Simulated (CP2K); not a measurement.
# The C K edge of fluoroacetylene in the gas phase

Fluoroacetylene (C₂HF) as a free molecule: its C 1s excitations, computed by linear-response time-dependent DFT in CP2K (PBE with 45 % exact exchange, aug-cc-pVTZ basis) at a relaxed geometry; the core level is corrected by the GW2X method. Each line is drawn as a Gaussian of 0.5 eV full width. Dashed lines mark the ionisation thresholds.

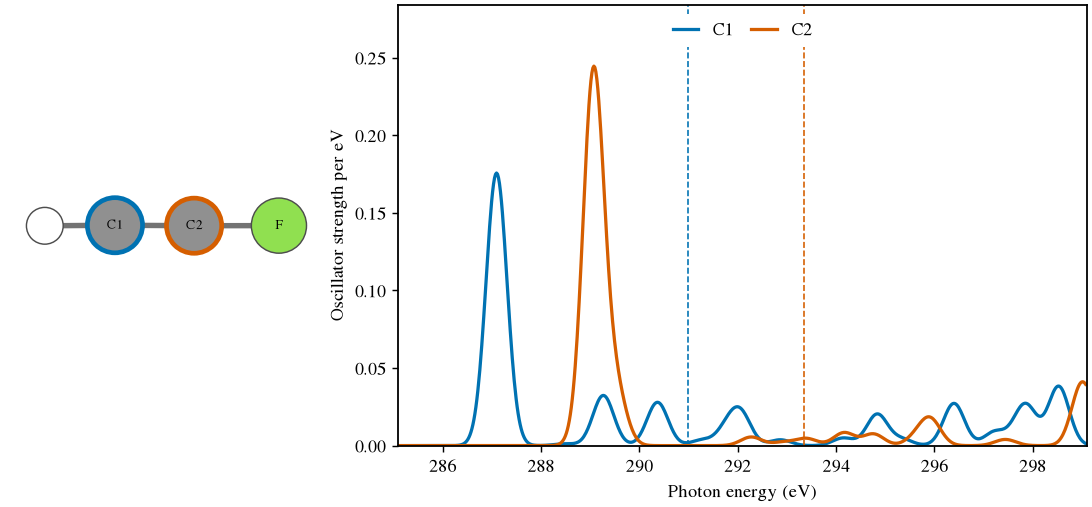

The first maxima lie at 287.1 eV for C1 (bonded to C and H) and 289.1 eV for C2 (bonded to C and F). The level of C2 is the deepest: its ionisation energy, 293.4 eV, exceeds that of C1 by 2.4 eV. C 1s lines computed in this way lie anywhere from about right to 2.5 eV too high, depending on the molecule; vibrations are left out. Above the threshold the continuum is cut into single lines by the finite basis, so their positions mean little.

Run time: 24 s on 2 threads of Arm Neoverse V1, shared host (CP2K, core-level spectrum, PBEh(45%), all-electron, C2HF, 4 atoms, basis aug-cc-pVTZ).
